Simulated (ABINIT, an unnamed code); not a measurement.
**Dielectric function and optical constants of CsS3Br (model structure)**

Wanted: where CsS3Br (model structure) starts to absorb, how strongly, and its refractive index. The structure is a model built here, which may or may not match a known phase. It was built so: All Cl replaced by Br and O replaced by S in the R3m structure of CsClO3. The cell is first relaxed with the unnamed code.

Program: ABINIT 10.8.3. Level of theory: DFT, PBE, plane waves with norm-conserving potentials (PseudoDojo), scalar-relativistic, independent-particle linear optical response without local fields. Results are calculated unless marked as measured.

## 1. The starting structure

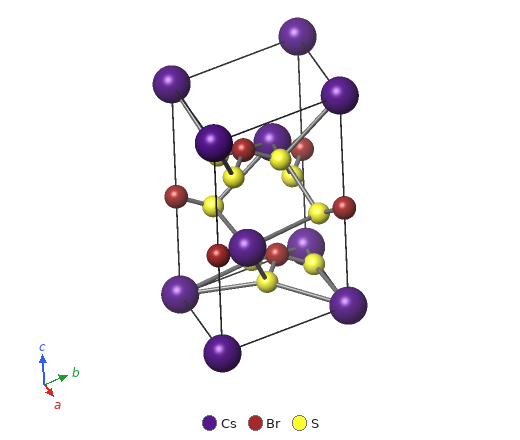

The cell as given, slightly off an axis (caesium purple, bromine red, sulfur yellow). This picture shows the conventional cell, with its axes. Bonds to atoms that aren't drawn are left out. Some periodic images of atoms are drawn too.

As a file:

```cif
data_structure
_symmetry_space_group_name_H-M 'R3m:H'
_symmetry_Int_Tables_number 160
_cell_length_a 7.8588
_cell_length_b 7.8588
_cell_length_c 10.0975
_cell_angle_alpha 90.000
_cell_angle_beta 90.000
_cell_angle_gamma 120.000
_cell_volume 540.07
loop_
_atom_site_label
_atom_site_type_symbol
_atom_site_symmetry_multiplicity
_atom_site_Wyckoff_symbol
_atom_site_fract_x
_atom_site_fract_y
_atom_site_fract_z
_atom_site_occupancy
Cs1 Cs 3 a 0.00000 0.00000 0.00000 1
Br1 Br 3 a 0.33333 0.66667 0.13187 1
S1 S 9 b 0.08593 0.54297 0.06457 1
```

## 2. Relaxation

The structure was built or cut out here, so it is relaxed before any spectrum is computed.

This step: DFT, PBE, plane-wave PAW, default files, scalar-relativistic, relaxation (unnamed code).

The input, input.yaml:

```yaml
crystal:
  lattice:
    - [3.9293860281, 2.2686320811, 3.3658315]
    - [-3.9293860281, 2.2686320811, 3.3658315]
    - [0.0, -4.5372641622, 3.3658315]
  atoms:
    - { symbol: Cs, position: [0.0, 0.0, 0.0] }
    - { symbol: Br, position: [0.4652, 0.4652, 0.4652] }
    - { symbol: S, position: [0.1505, 0.5216, 0.5216] }
    - { symbol: S, position: [0.5216, 0.5216, 0.1505] }
    - { symbol: S, position: [0.5216, 0.1505, 0.5216] }
kpoints:
  mp_grid: { grid: [4, 4, 4] }
scf:
  occupations: { method: fermi_dirac, width: 0.05 }
hamiltonian:
  xc: pbe
output:
  forces: true
  stress: true
relax:
  f_tol: 0.02
  max_steps: 50
  cell: {}
```

The run is started by

```bash
> dft run input.yaml --threads 4 --pin off --max-ram 8192MiB --backend cpu --events-out ev --progress --plain --runs-dir out
```

Numbers of over 12 decimals in the logs are rounded to 6 here.

Output:

```text
Engine: dft, x86_64-unknown-linux-gnu
Pseudopotentials: kind: paw
Pseudopotential: Cs, paw, valence charge 9, recommended cutoff 420 eV (normal), Cs.paw
Pseudopotential: Br, paw, valence charge 7, recommended cutoff 420 eV (normal), Br.paw
Pseudopotential: S, paw, valence charge 6, recommended cutoff 420 eV (normal), S.paw
Functional definition: PBE
  parameter kappa = 0.804
  parameter beta = 0.066725
  exchange = pbe_x(kappa = kappa, mu = beta*pi^2/3)
  correlation = pbe_c(beta = beta)
Crystal: 5 atoms, lattice volume = 180.025 Å³
Basis set: ecut = 420 eV, 3557 PW (Γ), exchange–correlation on 80×80×80 points (8 copies of the dense FFT grid, shifted against one another)
Bands: 22, of which v1, the nominal top of the filled ones, is band 17 counted from 1 (16 counted from 0)
Symmetry: 6 space group operations
Space group: R3m (ITA 160), of the structure as read, at distance tolerance 5.6e-5 Å
k-points: 13 of 64 (time reversal used)
Non-local potential: Cs, projectors of the file, l = 0: 3, l = 1: 2, l = 2: 2, l = 3: 2
Non-local potential: Br, projectors of the file, l = 0: 2, l = 1: 2, l = 2: 2
Non-local potential: S, projectors of the file, l = 0: 2, l = 1: 2, l = 2: 2
PAW form: soft (Blöchl's): semilocal exchange-correlation on the pseudo side does not see the compensation charge
PAW one-centre angular grid: Cs, 194 points (default); XC on 64 Gauss nodes
PAW one-centre angular grid: Br, 110 points (default); XC on 64 Gauss nodes
PAW one-centre angular grid: S, 110 points (default); XC on 64 Gauss nodes
Initial density: superposition of atomic densities (neutral atoms: chi_scale 0, normalization atom), corrected by the library's trained network
Initial wavefunctions: pseudopotential atomic-orbital guess
Functional: x = pbe(κ = 0.804, μ = 0.219515), c = pbe(β = 0.066725)
SCF iter   1: F=—  HF=-11153.343878 eV  |F-HF|=—  |Δ(HF+E_count)|=         —  Δρ=3.26e-3  dr2=2.45e-2  ethr=1.77e-3  ⟨swp⟩=8.5  Hψ=1975  notcnv=0
preconditioner: auto → Resta (q_TF=auto, 2.067 Å⁻¹)  ε∞=3.1  [insulator: Δε(μ)=2.577 eV  Ē_g=10.397 eV  σ=0.050 eV  W_gap=1.00  n_scr=26 (ndim 8)  ℏωp=15.2 eV  f_vac=0.078  D(μ)=0.00/eV (n_scr^D=0)  ε∞_Penn≈3.1]
SCF iter   2: F=—  HF=-11153.332390 eV  |F-HF|=—  |Δ(HF+E_count)|=   1.15e-2  Δρ=1.58e-3  dr2=4.93e-3  ethr=7.21e-5  ⟨swp⟩=2.0  Hψ=630  notcnv=0  defer=6
SCF iter   3: F=—  HF=-11153.332230 eV  |F-HF|=—  |Δ(HF+E_count)|=   1.59e-4  Δρ=6.98e-4  dr2=1.06e-3  ethr=1.45e-5  ⟨swp⟩=2.1  Hψ=495  notcnv=0  defer=6
SCF iter   4: F=—  HF=-11153.332833 eV  |F-HF|=—  |Δ(HF+E_count)|=   6.02e-4  Δρ=1.45e-4  dr2=6.71e-5  ethr=3.13e-6  ⟨swp⟩=2.0  Hψ=431  notcnv=0  defer=6
SCF iter   5: F=—  HF=-11153.333061 eV  |F-HF|=—  |Δ(HF+E_count)|=   2.28e-4  Δρ=3.34e-5  dr2=4.40e-6  ethr=1.97e-7  ⟨swp⟩=2.0  Hψ=443  notcnv=0  defer=6
SCF iter   6: F=—  HF=-11153.333065 eV  |F-HF|=—  |Δ(HF+E_count)|=   3.36e-6  Δρ=1.32e-5  dr2=5.24e-7  ethr=1.30e-8  ⟨swp⟩=2.0  Hψ=469  notcnv=0  defer=6
SCF iter   7: F=-11153.333065 eV  HF=-11153.333065 eV  |F-HF|=3.39e-8  |Δ(HF+E_count)|=   2.10e-7  Δρ=3.62e-6  dr2=3.35e-8  ethr=2.94e-10  ⟨swp⟩=6.0  Hψ=1259  notcnv=0
SCF 1 converged in 7 iterations: F = -11153.333065 eV  dr2 = 3.35e-8
  greatest PAW one-centre occupation: 0.925 electrons in one spin orbital (limit 2), on the Cs atom at site 0 (counted from 0), in its partial waves of l = 0
relax step   1: F+E_penalty+E_count = -11153.33306475 eV  Δ(F+E_penalty+E_count) = +0.000e0 eV  max|allowed force component| = 1.357e1 eV/Å  Δτ_max = 0.0000 Å  P = +21.085 GPa  Ω = 180.025 Å³  (7 SCF iters, dr2 threshold 1.00e-7 eV, accepted)
Crystal: 5 atoms, lattice volume = 184.776 Å³
Basis set: ecut = 420 eV, 3617 PW (Γ), exchange–correlation on 80×80×80 points (8 copies of the dense FFT grid, shifted against one another)
Initial density: handed on by an earlier stage of this run
Initial wavefunctions: those handed on with the density
iter 1 solved again at ethr=2.41e-3 eV; its pass at ethr=3.10e-3 eV (dr2=8.18e-1 eV) is discarded
SCF iter   1: F=—  HF=-11158.717521 eV  |F-HF|=—  |Δ(HF+E_count)|=         —  Δρ=1.88e-2  dr2=8.09e-1  ethr=2.41e-3  ⟨swp⟩=1.0  Hψ=2090  notcnv=0
preconditioner: auto → Resta (q_TF=auto, 2.058 Å⁻¹)  ε∞=3.7  [insulator: Δε(μ)=1.226 eV  Ē_g=9.187 eV  σ=0.050 eV  W_gap=1.00  n_scr=26 (ndim 8)  ℏωp=15.0 eV  f_vac=0.052  D(μ)=0.00/eV (n_scr^D=0)  ε∞_Penn≈3.7]
SCF iter   2: F=—  HF=-11158.485096 eV  |F-HF|=—  |Δ(HF+E_count)|=   2.32e-1  Δρ=7.75e-3  dr2=9.06e-2  ethr=2.38e-3  ⟨swp⟩=2.1  Hψ=410  notcnv=0
SCF iter   3: F=—  HF=-11158.462139 eV  |F-HF|=—  |Δ(HF+E_count)|=   2.30e-2  Δρ=1.97e-3  dr2=6.77e-3  ethr=2.66e-4  ⟨swp⟩=3.9  Hψ=677  notcnv=0  defer=5
SCF iter   4: F=—  HF=-11158.461749 eV  |F-HF|=—  |Δ(HF+E_count)|=   3.89e-4  Δρ=4.70e-4  dr2=6.71e-4  ethr=1.99e-5  ⟨swp⟩=2.5  Hψ=467  notcnv=0  defer=5
SCF iter   5: F=—  HF=-11158.461866 eV  |F-HF|=—  |Δ(HF+E_count)|=   1.17e-4  Δρ=1.29e-4  dr2=6.76e-5  ethr=1.97e-6  ⟨swp⟩=2.6  Hψ=506  notcnv=0  defer=5
SCF iter   6: F=—  HF=-11158.461822 eV  |F-HF|=—  |Δ(HF+E_count)|=   4.37e-5  Δρ=3.57e-5  dr2=4.07e-6  ethr=1.99e-7  ⟨swp⟩=2.2  Hψ=406  notcnv=0  defer=5
SCF iter   7: F=-11158.461826 eV  HF=-11158.461826 eV  |F-HF|=2.54e-7  |Δ(HF+E_count)|=   3.64e-6  Δρ=9.21e-6  dr2=2.34e-7  ethr=1.47e-9  ⟨swp⟩=5.7  Hψ=1229  notcnv=0
SCF 2 converged in 7 iterations: F = -11158.461826 eV  dr2 = 2.34e-7
relax step   2: F+E_penalty+E_count = -11158.46182600 eV  Δ(F+E_penalty+E_count) = -5.129e0 eV  max|allowed force component| = 2.245e0 eV/Å  Δτ_max = 0.1930 Å  P = +3.610 GPa  Ω = 184.776 Å³  energy of the carried Pulay correction = -1.595e-4 eV  (7 SCF iters, dr2 threshold 5.00e-7 eV, accepted)
Crystal: 5 atoms, lattice volume = 188.444 Å³
Basis set: ecut = 420 eV, 3683 PW (Γ), exchange–correlation on 80×80×80 points (8 copies of the dense FFT grid, shifted against one another)
iter 1 solved again at ethr=1.72e-3 eV; its pass at ethr=3.10e-3 eV (dr2=5.85e-1 eV) is discarded
SCF iter   1: F=—  HF=-11158.997739 eV  |F-HF|=—  |Δ(HF+E_count)|=         —  Δρ=1.62e-2  dr2=5.86e-1  ethr=1.72e-3  ⟨swp⟩=1.0  Hψ=1838  notcnv=0
preconditioner: auto → Resta (q_TF=auto, 2.051 Å⁻¹)  ε∞=3.7  [insulator: Δε(μ)=0.864 eV  Ē_g=8.943 eV  σ=0.050 eV  W_gap=1.00  n_scr=26 (ndim 8)  ℏωp=14.8 eV  f_vac=0.040  D(μ)=0.00/eV (n_scr^D=0)  ε∞_Penn≈3.7]
SCF iter   2: F=—  HF=-11158.827668 eV  |F-HF|=—  |Δ(HF+E_count)|=   1.70e-1  Δρ=7.31e-3  dr2=1.20e-1  ethr=1.72e-3  ⟨swp⟩=2.0  Hψ=416  notcnv=0
SCF iter   3: F=—  HF=-11158.786310 eV  |F-HF|=—  |Δ(HF+E_count)|=   4.14e-2  Δρ=1.26e-3  dr2=5.54e-3  ethr=3.52e-4  ⟨swp⟩=2.5  Hψ=552  notcnv=0
[...]
relax step  17: F+E_penalty+E_count = -11161.41134380 eV  Δ(F+E_penalty+E_count) = -4.536e-1 eV  max|allowed force component| = 6.616e-1 eV/Å  Δτ_max = 0.0365 Å  P = +0.066 GPa  Ω = 194.794 Å³  energy of the carried Pulay correction = -4.826e-4 eV  (7 SCF iters, dr2 threshold 5.00e-7 eV, accepted)
relax step  18: F+E_penalty+E_count = -11161.52262896 eV  Δ(F+E_penalty+E_count) = -1.113e-1 eV  max|allowed force component| = 8.707e-1 eV/Å  Δτ_max = 0.1112 Å  P = +1.076 GPa  Ω = 201.808 Å³  energy of the carried Pulay correction = -6.988e-4 eV  (7 SCF iters, dr2 threshold 5.00e-7 eV, accepted)
relax step  19: F+E_penalty+E_count = -11161.63100781 eV  Δ(F+E_penalty+E_count) = -1.084e-1 eV  max|allowed force component| = 3.644e-1 eV/Å  Δτ_max = 0.2000 Å  P = +0.314 GPa  Ω = 204.370 Å³  energy of the carried Pulay correction = -7.759e-4 eV  (7 SCF iters, dr2 threshold 5.00e-7 eV, accepted)
relax step  20: F+E_penalty+E_count = -11161.70111894 eV  Δ(F+E_penalty+E_count) = -7.011e-2 eV  max|allowed force component| = 1.530e-1 eV/Å  Δτ_max = 0.2000 Å  P = +0.110 GPa  Ω = 199.172 Å³  energy of the carried Pulay correction = -6.185e-4 eV  (7 SCF iters, dr2 threshold 5.00e-7 eV, accepted)
relax step  21: F+E_penalty+E_count = -11161.75736575 eV  Δ(F+E_penalty+E_count) = -5.625e-2 eV  max|allowed force component| = 1.401e-1 eV/Å  Δτ_max = 0.1947 Å  P = -0.171 GPa  Ω = 196.482 Å³  energy of the carried Pulay correction = -5.354e-4 eV  (6 SCF iters, dr2 threshold 5.00e-7 eV, accepted)
relax step  22: F+E_penalty+E_count = -11161.81530471 eV  Δ(F+E_penalty+E_count) = -5.794e-2 eV  max|allowed force component| = 1.277e-1 eV/Å  Δτ_max = 0.1948 Å  P = -0.201 GPa  Ω = 192.645 Å³  energy of the carried Pulay correction = -4.148e-4 eV  (6 SCF iters, dr2 threshold 5.00e-7 eV, accepted)
relax step  23: F+E_penalty+E_count = -11161.82361205 eV  Δ(F+E_penalty+E_count) = -8.307e-3 eV  max|allowed force component| = 2.717e-1 eV/Å  Δτ_max = 0.1919 Å  P = +0.211 GPa  Ω = 186.873 Å³  energy of the carried Pulay correction = -2.286e-4 eV  (6 SCF iters, dr2 threshold 5.00e-7 eV, accepted)
relax step  24: F+E_penalty+E_count = -11161.84028364 eV  Δ(F+E_penalty+E_count) = -1.667e-2 eV  max|allowed force component| = 5.171e-2 eV/Å  Δτ_max = 0.1516 Å  P = -0.064 GPa  Ω = 189.977 Å³  energy of the carried Pulay correction = -3.295e-4 eV  (6 SCF iters, dr2 threshold 5.00e-7 eV, accepted)
relax step  25: F+E_penalty+E_count = -11161.84780675 eV  Δ(F+E_penalty+E_count) = -7.523e-3 eV  max|allowed force component| = 1.059e-1 eV/Å  Δτ_max = 0.0261 Å  P = -0.172 GPa  Ω = 188.592 Å³  energy of the carried Pulay correction = -2.847e-4 eV  (5 SCF iters, dr2 threshold 5.00e-7 eV, accepted)
relax step  26: F+E_penalty+E_count = -11161.85178454 eV  Δ(F+E_penalty+E_count) = -3.978e-3 eV  max|allowed force component| = 9.837e-2 eV/Å  Δτ_max = 0.0818 Å  P = +0.106 GPa  Ω = 185.395 Å³  energy of the carried Pulay correction = -1.800e-4 eV  (6 SCF iters, dr2 threshold 5.00e-7 eV, accepted)
relax step  27: F+E_penalty+E_count = -11161.85567552 eV  Δ(F+E_penalty+E_count) = -3.891e-3 eV  max|allowed force component| = 8.954e-3 eV/Å  Δτ_max = 0.0506 Å  P = +0.023 GPa  Ω = 185.080 Å³  energy of the carried Pulay correction = -1.696e-4 eV  (5 SCF iters, dr2 threshold 5.00e-7 eV, accepted)
relax step  28: F+E_penalty+E_count = -11161.85578526 eV  Δ(F+E_penalty+E_count) = -1.097e-4 eV  max|allowed force component| = 2.396e-3 eV/Å  Δτ_max = 0.0090 Å  P = +0.015 GPa  Ω = 185.147 Å³  energy of the carried Pulay correction = -1.718e-4 eV  (7 SCF iters, accepted)
Initial wavefunctions: pseudopotential atomic-orbital guess (no wavefunctions were taken with the density)
iter 1 solved again at ethr=3.45e-7 eV; its pass at ethr=3.10e-3 eV (dr2=1.17e-4 eV) is discarded
SCF iter   1: F=—  HF=-11161.856175 eV  |F-HF|=—  |Δ(HF+E_count)|=         —  Δρ=5.00e-5  dr2=4.54e-7  ethr=3.45e-7  ⟨swp⟩=3.1  Hψ=2525  notcnv=0
preconditioner: auto → Resta (q_TF=auto, 2.057 Å⁻¹)  ε∞=3.8  [insulator: Δε(μ)=1.568 eV  Ē_g=8.857 eV  σ=0.050 eV  W_gap=1.00  n_scr=26 (ndim 8)  ℏωp=14.9 eV  f_vac=0.060  D(μ)=0.00/eV (n_scr^D=0)  ε∞_Penn≈3.8]
SCF iter   2: F=—  HF=-11161.856432 eV  |F-HF|=—  |Δ(HF+E_count)|=   2.58e-4  Δρ=2.64e-5  dr2=1.26e-7  ethr=1.33e-9  ⟨swp⟩=2.3  Hψ=510  notcnv=0
SCF iter   3: F=—  HF=-11161.856434 eV  |F-HF|=—  |Δ(HF+E_count)|=   2.01e-6  Δρ=1.79e-6  dr2=4.33e-9  ethr=3.72e-10  ⟨swp⟩=2.0  Hψ=499  notcnv=0
SCF iter   4: F=—  HF=-11161.856434 eV  |F-HF|=—  |Δ(HF+E_count)|=   1.01e-9  Δρ=5.84e-7  dr2=4.49e-10  ethr=1.27e-11  ⟨swp⟩=2.5  Hψ=509  notcnv=0
SCF iter   5: F=-11161.856434 eV  HF=-11161.856434 eV  |F-HF|=0.00e0  |Δ(HF+E_count)|=  6.91e-11  Δρ=1.17e-7  dr2=2.66e-11  ethr=1.00e-12  ⟨swp⟩=5.2  Hψ=1212  notcnv=0
SCF 29 converged in 5 iterations: F = -11161.856434 eV  dr2 = 2.66e-11
relax step  29: F+E_penalty+E_count = -11161.85643414 eV  Δ(F+E_penalty+E_count) = -6.489e-4 eV  max|allowed force component| = 2.398e-3 eV/Å  Δτ_max = 0.0000 Å  P = +0.021 GPa  Ω = 185.147 Å³  stress off target by 3.50e-2 GPa  SCF on the basis re-selected at this cell (its energy is not comparable with the rows above)  (5 SCF iters)
basis re-selected at this cell: Δ(F+E_penalty+E_count) = -6.489e-4 eV, ΔP = +0.006 GPa vs the last step (what re-selecting the basis moved, of the pressure what is left beyond the Pulay correction that the steps carried, after the strain that the cell walked since its last selection, with what the two solves' SCF thresholds leave and, on support functions, any second-order correction that the steps lacked; it is no m [...]
SCF converged after 5 iterations
Free energy (F): -11161.856434 eV
Harris-Foulkes:  -11161.856434 eV  (|F-HF|=0.00e0)
Internal energy: -11161.856434 eV  (E = F + TS)
E sigma→0 (E₀):  -11161.856434 eV
Entropy (-TS):   -0.000000 eV (-0.000 meV/atom)
Fermi energy:    2.831864 eV
--- Per-component energies (eV) ---
  E_band       = -158.897378
  E_kinetic    = 590.607815
  E_local      = -1138.894736  (includes V_loc(G=0)·N_el)
  E_nonlocal   = 187.552730
  E_hartree    = 368.685223
  E_xc         = -727.346669
  E_vxc        = -488.358253  (∫ρ·V_xc dr)
  E_paw        = -9113.972297  (= ΣΔE_a)
  E_vpaw       = -47.175400  (= ΣTr[D̂ρ^β])
  E_aug_tail   = 0.000003  (compensation charges beyond the density's cutoff)
  E_ewald      = -1328.488504
  E_smearing   = -0.000000  (= −TS)
  E_closure    = 0.000000  (closes the sum)
  Σ components = -11161.856434   (vs F -11161.856434, Δ=0.00e0)
--- Forces (eV/Å), atoms counted from 1 ---
  atom   1  Cs     0.00000000     0.00000000     0.00239808
  atom   2  Br     0.00000000    -0.00000000     0.00134282
  atom   3  S     -0.00024638    -0.00014225    -0.00124701
  atom   4  S      0.00000000     0.00028450    -0.00124701
  atom   5  S      0.00024638    -0.00014225    -0.00124701
  max |Σ_I F_I| component: 1.33e-7 eV/Å
--- Stress (GPa, compression-positive) ---
        0.014647      -0.000000      -0.000000
       -0.000000       0.014647      -0.000000
       -0.000000      -0.000000       0.035008
  P = ⅓ Tr σ = 0.0214 GPa (0.214 kbar)
--- Relaxed structure (28 steps of the walk, 28 accepted, 1 SCFs on fresh bases) ---
  F+E_penalty+E_count = -11161.85643414 eV   max|allowed force component| = 2.398e-3 eV/Å   (the final SCF, on the basis selected at the relaxed cell)
  cell:  # Å, volume = 185.1467 Å³
    - [3.804425, 2.196486, 3.692727]
    - [-3.804425, 2.196486, 3.692727]
    - [2.8185150708405216e-17, -4.392972, 3.692727]
  atoms:
    - { symbol: Cs, position: [0.052191, 0.052191, 0.052191] }
    - { symbol: Br, position: [0.372822, 0.372822, 0.372822] }
    - { symbol: S, position: [-0.069000, 0.651444, 0.651444] }
    - { symbol: S, position: [0.651444, 0.651444, -0.069000] }
    - { symbol: S, position: [0.651444, -0.069000, 0.651444] }
```

Wall time 31 s (4 threads of Intel Xeon Platinum 8488C (Sapphire Rapids), shared host); peak memory 0.58 GiB.

The steps of the relaxation (22 of 29):

```csv
step,energy less that of the first step (eV),largest force component (eV/Å),pressure (GPa),volume (Å³)
1,0.0000,13.5729,21.08,180.02
2,-5.1288,2.2449,3.61,184.78
4,-5.5976,0.8129,0.51,187.35
5,-5.7096,0.1042,-0.21,178.59
6,-5.7502,0.0907,0.17,167.24
8,-5.7649,0.0868,0.11,166.09
9,-5.7697,0.0522,0.15,166.50
10,-5.7772,0.0189,0.06,169.37
12,-5.8096,0.1920,0.27,173.14
13,-5.8304,0.3280,0.60,172.65
14,-6.1207,1.5912,0.99,173.21
16,-7.6247,0.9045,4.70,175.25
17,-8.0783,0.6616,0.07,194.79
18,-8.1896,0.8707,1.08,201.81
20,-8.3681,0.1530,0.11,199.17
21,-8.4243,0.1401,-0.17,196.48
22,-8.4822,0.1277,-0.20,192.64
24,-8.5072,0.0517,-0.06,189.98
25,-8.5147,0.1059,-0.17,188.59
26,-8.5187,0.0984,0.11,185.39
28,-8.5227,0.0024,0.02,185.15
29*,-8.5234,0.0024,0.02,185.15
```

Relaxation steps marked * repeat the geometry before them on a plane-wave basis chosen anew for their cell, so energy and pressure can jump there. Other such steps can lie between the rows shown.

The run keeps the 6 symmetry operations that it works with, so distortions that break them were not tested.

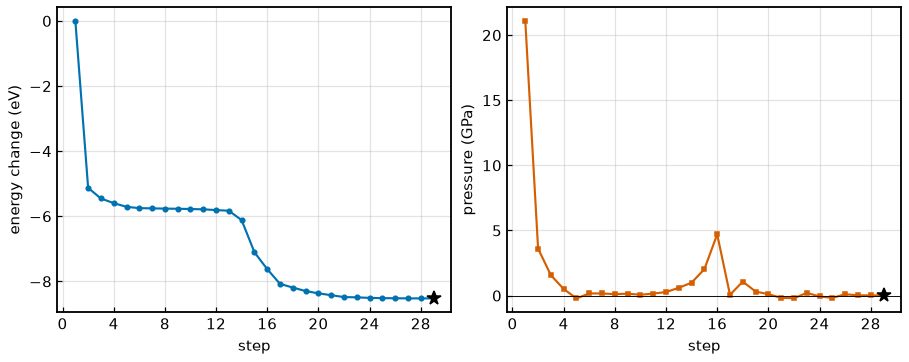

Energy and pressure along the relaxation. Stars mark steps on a basis chosen anew.

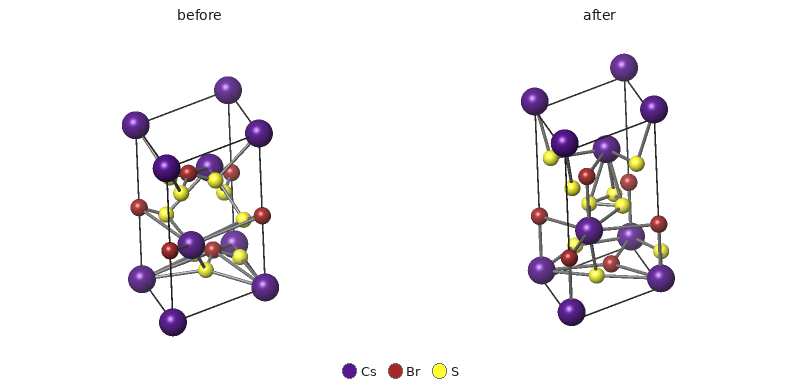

The structure before and after the relaxation, drawn at the same scale. Bonds to atoms that aren't drawn are left out.

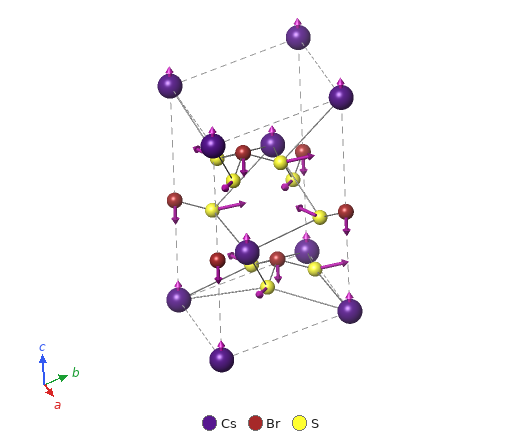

Displacements in the relaxation, scaled, measured against the changing cell; the longest in the cell stands for 1.54 Å. Bonds to atoms that aren't drawn are left out. Some periodic images of atoms are drawn too.

```csv
"conventional cell, symmetrised",before,after,change
a (Å),7.859,7.609,-3.2 %
b (Å),7.859,7.609,-3.2 %
c (Å),10.097,11.078,+9.7 %
volume (Å³/atom),36.00,37.03,+2.8 %
```

The atoms that moved most (Å, as changes of fractional coordinates times the final cell):

```csv
atom,dx,dy,dz,length
S4,0.000,1.535,0.148,1.542
S3,-1.329,-0.767,0.148,1.542
S5,1.329,-0.767,0.148,1.542
Br2,0.000,0.000,-1.023,1.023
Cs1,0.000,0.000,0.578,0.578
```

Final coordinates:

```cif
data_structure
_symmetry_space_group_name_H-M 'P 1'
_symmetry_Int_Tables_number 1
_cell_length_a 5.7389
_cell_length_b 5.7389
_cell_length_c 5.7389
_cell_angle_alpha 83.047
_cell_angle_beta 83.047
_cell_angle_gamma 83.047
_cell_volume 185.15
loop_
_atom_site_label
_atom_site_type_symbol
_atom_site_fract_x
_atom_site_fract_y
_atom_site_fract_z
_atom_site_occupancy
Cs1 Cs 0.05219 0.05219 0.05219 1
Br2 Br 0.37282 0.37282 0.37282 1
S3 S 0.93100 0.65144 0.65144 1
S4 S 0.65144 0.65144 0.93100 1
S5 S 0.65144 0.93100 0.65144 1
```

The relaxation ends with a largest force component of 0.0024 eV/Å and a pressure of 0.02 GPa.

(Part 1 of 2 ends here.)

[Logs are printed without paths, hosts, clocks, repeated set-up lines and the standing remarks that a program may print on its own settings, such as how far it seeks lower states.]

[Hosts, paths, dates, database ids (printed as entryN), source tags and the programs' standing remarks are cut or masked in the printed files.]
